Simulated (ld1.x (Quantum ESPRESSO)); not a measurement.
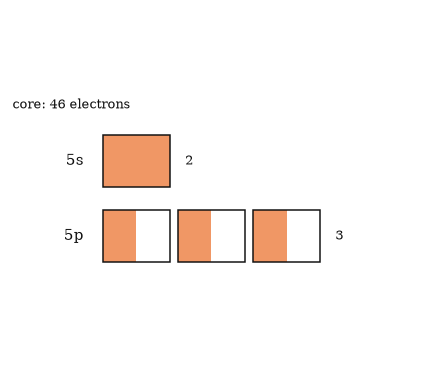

The valence shells of the reference configuration: a box for each of the 2l + 1 orbitals, shaded by the share of the shell that is filled, with the electron count at the right.

**Pseudopotential generation for Sb (part 1 of 2)**

System: antimony (Sb, Z = 51), core [Kr] 4d10, reference valence 5s2 5p3, valence charge 5.
Method: PAW potential, PBE, fully relativistic, made with ld1.x (Quantum ESPRESSO) 7.5.

The program's output:
```
     Program LD1 v.7.5
     --------------------------- All-electron run ----------------------------

     Sb
     dirac relativistic calculation

     atomic number is 51.00
     dft =PBE   lsd =0 sic =0 latt =0  beta=0.20 tr2=1.0E-14
     Exchange-correlation= PBE
                           (   1   4   3   4   0   0   0)
     mesh =1243 r(mesh) =  98.80758 a.u. xmin = -7.00 dx = 0.01250
     1 Ry =  13.60569312 eV, c = 137.03599908

     n l j   nl                  e(Ry)          e(Ha)          e(eV)
     Spin orbit split results
     1 0 0.5 1S 1( 2.00)     -2225.9125     -1112.9563    -30285.0829
     2 0 0.5 2S 1( 2.00)      -338.6110      -169.3055     -4607.0372
     2 1 0.5 2P 1( 2.00)      -316.7719      -158.3860     -4309.9017
     2 1 1.5 2P 1( 4.00)      -298.2637      -149.1319     -4058.0848
     3 0 0.5 3S 1( 2.00)       -66.3886       -33.1943      -903.2624
     3 1 0.5 3P 1( 2.00)       -57.4646       -28.7323      -781.8460
     3 1 1.5 3P 1( 4.00)       -54.0495       -27.0247      -735.3803
     4 0 0.5 4S 1( 2.00)       -10.9296        -5.4648      -148.7051
     4 1 0.5 4P 1( 2.00)        -7.9126        -3.9563      -107.6570
     4 1 1.5 4P 1( 4.00)        -7.2815        -3.6408       -99.0700
     3 2 1.5 3D 1( 4.00)       -38.2981       -19.1491      -521.0728
     3 2 2.5 3D 1( 6.00)       -37.5884       -18.7942      -511.4168
     4 2 1.5 4D 1( 4.00)        -2.5152        -1.2576       -34.2211
     4 2 2.5 4D 1( 6.00)        -2.4238        -1.2119       -32.9780
     5 0 0.5 5S 1( 2.00)        -0.9421        -0.4711       -12.8184
     5 1 0.5 5P 1( 1.00)        -0.3856        -0.1928        -5.2469
     5 1 1.5 5P 1( 2.00)        -0.3410        -0.1705        -4.6392
     Averaged results
     1 0     1S 1( 2.00)     -2225.9125     -1112.9563    -30285.0829
     2 0     2S 1( 2.00)      -338.6110      -169.3055     -4607.0372
     2 1     2P 1( 6.00)      -304.4331      -152.2166     -4142.0238
     3 0     3S 1( 2.00)       -66.3886       -33.1943      -903.2624
     3 1     3P 1( 6.00)       -55.1878       -27.5939      -750.8689
     4 0     4S 1( 2.00)       -10.9296        -5.4648      -148.7051
     4 1     4P 1( 6.00)        -7.4919        -3.7459      -101.9324
     3 2     3D 1(10.00)       -37.8723       -18.9362      -515.2792
     4 2     4D 1(10.00)        -2.4604        -1.2302       -33.4752
     5 0     5S 1( 2.00)        -0.9421        -0.4711       -12.8184
     5 1     5P 1( 3.00)        -0.3559        -0.1779        -4.8418

     final scf error:  2.5E-15 reached in  26 iterations

     Etot =  -12967.001108 Ry,   -6483.500554 Ha, -176425.037803 eV

     Ekin =   13683.704019 Ry,    6841.852009 Ha,  186176.277663 eV
     Encl =  -31487.948944 Ry,  -15743.974472 Ha, -428415.370405 eV
     Eh   =    5178.452823 Ry,    2589.226412 Ha,   70456.439967 eV
     Exc  =    -341.209006 Ry,    -170.604503 Ha,   -4642.385028 eV

     normalization and overlap integrals

     s(1S/1S) =  1.000000  <r> =   0.0284  <r2> =    0.0011  r(max) =   0.0184
     s(2S/2S) =  1.000000  <r> =   0.1222  <r2> =    0.0177  r(max) =   0.1034
     s(2P/2P) =  1.000000  <r> =   0.1033  <r2> =    0.0131  r(max) =   0.0805
     s(2P/2P) =  1.000000  <r> =   0.1087  <r2> =    0.0144  r(max) =   0.0846
     s(3S/3S) =  1.000000  <r> =   0.3302  <r2> =    0.1248  r(max) =   0.2991
     s(3P/3P) =  1.000000  <r> =   0.3208  <r2> =    0.1197  r(max) =   0.2881
     s(3P/3P) =  1.000000  <r> =   0.3321  <r2> =    0.1280  r(max) =   0.2954
     s(4S/4S) =  1.000000  <r> =   0.7908  <r2> =    0.7075  r(max) =   0.7266
     s(4P/4P) =  1.000000  <r> =   0.8325  <r2> =    0.7915  r(max) =   0.7450
     s(4P/4P) =  1.000000  <r> =   0.8617  <r2> =    0.8479  r(max) =   0.7735
     s(3D/3D) =  1.000000  <r> =   0.3033  <r2> =    0.1092  r(max) =   0.2419
     s(3D/3D) =  1.000000  <r> =   0.3069  <r2> =    0.1117  r(max) =   0.2449
     s(4D/4D) =  1.000000  <r> =   1.0227  <r2> =    1.2362  r(max) =   0.8442
     s(4D/4D) =  1.000000  <r> =   1.0360  <r2> =    1.2692  r(max) =   0.8549
     s(5S/5S) =  1.000000  <r> =   2.2274  <r2> =    5.6528  r(max) =   1.9025
     s(5P/5P) =  1.000000  <r> =   2.8244  <r2> =    9.2941  r(max) =   2.2664
     s(5P/5P) =  1.000000  <r> =   2.9664  <r2> =   10.2679  r(max) =   2.3826

     ------------------------ End of All-electron run ------------------------

     --------------------- Generating PAW atomic setup --------------------

      Generating local potential from pseudized AE potential:
      Matching radius rcloc =   1.5000

      Local pseudo, rcloc= 1.482 Estimated cut-off energy=    11.41 Ry

      Computing core charge for nlcc:

       r > 1.62 : true rho core
      Core charge pseudized with two Bessel functions
      Integrated core pseudo-charge :  14.38

     Fully relativistic calculation: |psi|^2

     Wfc 5S LC norm =  0.99991484 SC norm =  0.00008214 missing  0.00000302
     Speed at rcutus      0.781 a.u.,  v/c =  0.005700,  (v/c)^2 =  0.00003249

     Wfc 5P LC norm =  0.99994811 SC norm =  0.00005165 missing  0.00000024
     Speed at rcutus      0.825 a.u.,  v/c =  0.006022,  (v/c)^2 =  0.00003626

     Wfc 5P LC norm =  0.99995309 SC norm =  0.00004124 missing  0.00000566
     Speed at rcutus      0.790 a.u.,  v/c =  0.005763,  (v/c)^2 =  0.00003321
      Wfc-us  5S rcutus= 2.000  Estimated cut-off energy=    11.35 Ry
      Wfc-us  5S rcutus= 2.000  Estimated cut-off energy=    17.29 Ry
      Wfc-us  5P rcutus= 1.951  Estimated cut-off energy=    18.99 Ry
      Wfc-us  5P rcutus= 1.951  Estimated cut-off energy=    18.78 Ry
      Wfc-us  5P rcutus= 1.951  Estimated cut-off energy=    19.72 Ry
      Wfc-us  5P rcutus= 1.951  Estimated cut-off energy=    19.41 Ry
      Wfc-us  5D rcutus= 2.210  Estimated cut-off energy=    21.05 Ry
      Wfc-us  5D rcutus= 2.210  Estimated cut-off energy=    20.99 Ry
      Wfc-us  5D rcutus= 2.210  Estimated cut-off energy=    21.74 Ry
      Wfc-us  5D rcutus= 2.210  Estimated cut-off energy=    21.68 Ry

     Required augmentation: PSQ   radius:    2.200000

     Q pseudized with Bessel functions
     Expected ecutrho=     140.7408 due to l1=  2   l2=  2

     Estimated PAW energy = -348.355495 Ryd

     The PAW screened D coefficients
     2.43280     2.51635     0.00000     0.00000     0.00000     0.00000
     0.00000     0.00000     0.00000     0.00000
     2.51635     2.65261     0.00000     0.00000     0.00000     0.00000
     0.00000     0.00000     0.00000     0.00000
     0.00000     0.00000     0.53440     0.00000     0.61992     0.00000
     0.00000     0.00000     0.00000     0.00000
     0.00000     0.00000     0.00000     0.40683     0.00000     0.51306
     0.00000     0.00000     0.00000     0.00000
     0.00000     0.00000     0.61992     0.00000     0.71894     0.00000
     0.00000     0.00000     0.00000     0.00000
     0.00000     0.00000     0.00000     0.51306     0.00000     0.64646
     0.00000     0.00000     0.00000     0.00000
     0.00000     0.00000     0.00000     0.00000     0.00000     0.00000
     0.25461     0.00000     0.29079     0.00000
     0.00000     0.00000     0.00000     0.00000     0.00000     0.00000
     0.00000     0.25055     0.00000     0.28853
     0.00000     0.00000     0.00000     0.00000     0.00000     0.00000
     0.29079     0.00000     0.32511     0.00000
     0.00000     0.00000     0.00000     0.00000     0.00000     0.00000
     0.00000     0.28853     0.00000     0.32425

     The PAW descreened D coefficients (US)
     1.39807     0.96788     0.00000     0.00000     0.00000     0.00000
     0.00000     0.00000     0.00000     0.00000
     0.96788     0.86593     0.00000     0.00000     0.00000     0.00000
     0.00000     0.00000     0.00000     0.00000
     0.00000     0.00000     0.93542     0.00000     1.02878     0.00000
     0.00000     0.00000     0.00000     0.00000
     0.00000     0.00000     0.00000     0.89940     0.00000     1.07238
     0.00000     0.00000     0.00000     0.00000
     0.00000     0.00000     1.02878     0.00000     1.13087     0.00000
     0.00000     0.00000     0.00000     0.00000
     0.00000     0.00000     0.00000     1.07238     0.00000     1.27812
     0.00000     0.00000     0.00000     0.00000
     0.00000     0.00000     0.00000     0.00000     0.00000     0.00000
     1.65484     0.00000     1.58900     0.00000
     0.00000     0.00000     0.00000     0.00000     0.00000     0.00000
     0.00000     1.73564     0.00000     1.66149
     0.00000     0.00000     0.00000     0.00000     0.00000     0.00000
     1.58900     0.00000     1.52534     0.00000
     0.00000     0.00000     0.00000     0.00000     0.00000     0.00000
     0.00000     1.66149     0.00000     1.59007

     ------------------- End of pseudopotential generation -------------------

     --------------------------- All-electron run ----------------------------

     Sb
     dirac relativistic calculation

     atomic number is 51.00
     dft = SLA  PW   PBX  PBC   lsd =0 sic =0 latt =0  beta=0.20 tr2=1.0E-14
     Exchange-correlation=  SLA  PW   PBX  PBC
                           (   1   4   3   4   0   0   0)
     mesh =1243 r(mesh) =  98.80758 a.u. xmin = -7.00 dx = 0.01250
     1 Ry =  13.60569312 eV, c = 137.03599908

     n l j   nl                  e(Ry)          e(Ha)          e(eV)
     Spin orbit split results
     1 0 0.5 1S 1( 2.00)     -2225.9125     -1112.9563    -30285.0829
     2 0 0.5 2S 1( 2.00)      -338.6110      -169.3055     -4607.0372
     2 1 0.5 2P 1( 2.00)      -316.7719      -158.3860     -4309.9017
     2 1 1.5 2P 1( 4.00)      -298.2637      -149.1319     -4058.0848
     3 0 0.5 3S 1( 2.00)       -66.3886       -33.1943      -903.2624
     3 1 0.5 3P 1( 2.00)       -57.4646       -28.7323      -781.8460
     3 1 1.5 3P 1( 4.00)       -54.0495       -27.0247      -735.3803
     4 0 0.5 4S 1( 2.00)       -10.9296        -5.4648      -148.7051
     4 1 0.5 4P 1( 2.00)        -7.9126        -3.9563      -107.6570
     4 1 1.5 4P 1( 4.00)        -7.2815        -3.6408       -99.0700
     3 2 1.5 3D 1( 4.00)       -38.2981       -19.1491      -521.0728
     3 2 2.5 3D 1( 6.00)       -37.5884       -18.7942      -511.4168
     4 2 1.5 4D 1( 4.00)        -2.5152        -1.2576       -34.2211
     4 2 2.5 4D 1( 6.00)        -2.4238        -1.2119       -32.9780
     5 0 0.5 5S 1( 2.00)        -0.9421        -0.4711       -12.8184
     5 1 0.5 5P 1( 1.00)        -0.3856        -0.1928        -5.2469
     5 1 1.5 5P 1( 2.00)        -0.3410        -0.1705        -4.6392
     Averaged results
     1 0     1S 1( 2.00)     -2225.9125     -1112.9563    -30285.0829
     2 0     2S 1( 2.00)      -338.6110      -169.3055     -4607.0372
     2 1     2P 1( 6.00)      -304.4331      -152.2166     -4142.0238
     3 0     3S 1( 2.00)       -66.3886       -33.1943      -903.2624
     3 1     3P 1( 6.00)       -55.1878       -27.5939      -750.8689
     4 0     4S 1( 2.00)       -10.9296        -5.4648      -148.7051
     4 1     4P 1( 6.00)        -7.4919        -3.7459      -101.9324
     3 2     3D 1(10.00)       -37.8723       -18.9362      -515.2792
     4 2     4D 1(10.00)        -2.4604        -1.2302       -33.4752
     5 0     5S 1( 2.00)        -0.9421        -0.4711       -12.8184
     5 1     5P 1( 3.00)        -0.3559        -0.1779        -4.8418

     final scf error:  2.5E-15 reached in  26 iterations

     Etot =  -12967.001108 Ry,   -6483.500554 Ha, -176425.037803 eV

     Ekin =   13683.704019 Ry,    6841.852009 Ha,  186176.277663 eV
     Encl =  -31487.948944 Ry,  -15743.974472 Ha, -428415.370405 eV
     Eh   =    5178.452823 Ry,    2589.226412 Ha,   70456.439967 eV
     Exc  =    -341.209006 Ry,    -170.604503 Ha,   -4642.385028 eV

     normalization and overlap integrals

     s(1S/1S) =  1.000000  <r> =   0.0284  <r2> =    0.0011  r(max) =   0.0184
     s(2S/2S) =  1.000000  <r> =   0.1222  <r2> =    0.0177  r(max) =   0.1034
     s(2P/2P) =  1.000000  <r> =   0.1033  <r2> =    0.0131  r(max) =   0.0805
     s(2P/2P) =  1.000000  <r> =   0.1087  <r2> =    0.0144  r(max) =   0.0846
     s(3S/3S) =  1.000000  <r> =   0.3302  <r2> =    0.1248  r(max) =   0.2991
     s(3P/3P) =  1.000000  <r> =   0.3208  <r2> =    0.1197  r(max) =   0.2881
     s(3P/3P) =  1.000000  <r> =   0.3321  <r2> =    0.1280  r(max) =   0.2954
     s(4S/4S) =  1.000000  <r> =   0.7908  <r2> =    0.7075  r(max) =   0.7266
     s(4P/4P) =  1.000000  <r> =   0.8325  <r2> =    0.7915  r(max) =   0.7450
     s(4P/4P) =  1.000000  <r> =   0.8617  <r2> =    0.8479  r(max) =   0.7735
     s(3D/3D) =  1.000000  <r> =   0.3033  <r2> =    0.1092  r(max) =   0.2419
     s(3D/3D) =  1.000000  <r> =   0.3069  <r2> =    0.1117  r(max) =   0.2449
     s(4D/4D) =  1.000000  <r> =   1.0227  <r2> =    1.2362  r(max) =   0.8442
     s(4D/4D) =  1.000000  <r> =   1.0360  <r2> =    1.2692  r(max) =   0.8549
     s(5S/5S) =  1.000000  <r> =   2.2274  <r2> =    5.6528  r(max) =   1.9025
     s(5P/5P) =  1.000000  <r> =   2.8244  <r2> =    9.2941  r(max) =   2.2664
     s(5P/5P) =  1.000000  <r> =   2.9664  <r2> =   10.2679  r(max) =   2.3826

     ------------------------ End of All-electron run ------------------------

     Computing logarithmic derivative in   2.39754
     Computing logarithmic derivative in   2.39754
     Computing the partial wave expansion
     R is outside the sphere for l=    0 j= 0.50
     R is outside the sphere for l=    0 j= 0.50
     R is outside the sphere for l=    1 j= 0.50
     R is outside the sphere for l=    1 j= 0.50
     R is outside the sphere for l=    1 j= 1.50
     R is outside the sphere for l=    1 j= 1.50
     R is outside the sphere for l=    2 j= 1.50
     R is outside the sphere for l=    2 j= 1.50
     R is outside the sphere for l=    2 j= 2.50
     R is outside the sphere for l=    2 j= 2.50

     ---------------------- Testing the pseudopotential ----------------------

     Sb
     dirac relativistic calculation

     atomic number is 51.00   valence charge is  5.00
     dft = SLA  PW   PBX  PBC   lsd =0 sic =0 latt =0  beta=0.20 tr2=1.0E-14
     mesh =1243 r(mesh) =  98.80758 xmin = -7.00 dx = 0.01250

     n l  j  nl             e AE (Ry)       e PS (Ry)    De AE-PS (Ry)
     1 0 0.5 5S   1( 2.00)       -0.94214       -0.94214        0.00000
     2 1 0.5 5P   1( 1.00)       -0.38564       -0.38564       -0.00000
     2 1 1.5 5P   1( 2.00)       -0.34097       -0.34098        0.00000

     eps = 8.8E-16  iter =  3

     Etot =  -12967.001108 Ry,   -6483.500554 Ha, -176425.037803 eV
     Etotps =  -348.355503 Ry,    -174.177752 Ha,   -4739.618076 eV

     Ekin =      24.516478 Ry,      12.258239 Ha,     333.563672 eV
     Encl =     -40.253902 Ry,     -20.126951 Ha,    -547.682242 eV
     Ehrt =       8.590933 Ry,       4.295466 Ha,     116.885594 eV
     Ecxc =    -341.209011 Ry,    -170.604506 Ha,   -4642.385099 eV
     (Ecc =     -24.687169 Ry,     -12.343585 Ha,    -335.886046 eV)

     ---------------------- End of pseudopotential test ----------------------
```

Output of the test run (extracts):
```
     ---------------------- Testing the pseudopotential ----------------------

     Sb
     dirac relativistic calculation

     atomic number is 51.00   valence charge is  5.00
     dft =SLA  PW   PBX  PBC   lsd =0 sic =0 latt =0  beta=0.20 tr2=1.0E-14
     mesh =1243 r(mesh) =  98.80758 xmin = -7.00 dx = 0.01250

     n l  j  nl             e AE (Ry)       e PS (Ry)    De AE-PS (Ry)
     1 0 0.5 5S   1( 2.00)       -0.94214       -0.94214        0.00000
     2 1 0.5 5P   1( 1.00)       -0.38564       -0.38564       -0.00000
     2 1 1.5 5P   1( 2.00)       -0.34097       -0.34098        0.00000

     eps = 8.8E-16  iter =  3

     Etot =  -12967.001108 Ry,   -6483.500554 Ha, -176425.037803 eV
     Etotps =  -348.355503 Ry,    -174.177752 Ha,   -4739.618076 eV

     Ekin =      24.516478 Ry,      12.258239 Ha,     333.563672 eV
     Encl =     -40.253902 Ry,     -20.126951 Ha,    -547.682242 eV
     Ehrt =       8.590933 Ry,       4.295466 Ha,     116.885594 eV
     Ecxc =    -341.209011 Ry,    -170.604506 Ha,   -4642.385099 eV
     (Ecc =     -24.687169 Ry,     -12.343585 Ha,    -335.886046 eV)

     ---------------------- End of pseudopotential test ----------------------
```

(Continued in part 2.) Outcome of the run: generated.

Run time: the run behind this took 1.6 s of wall time on one thread (processor not recorded).
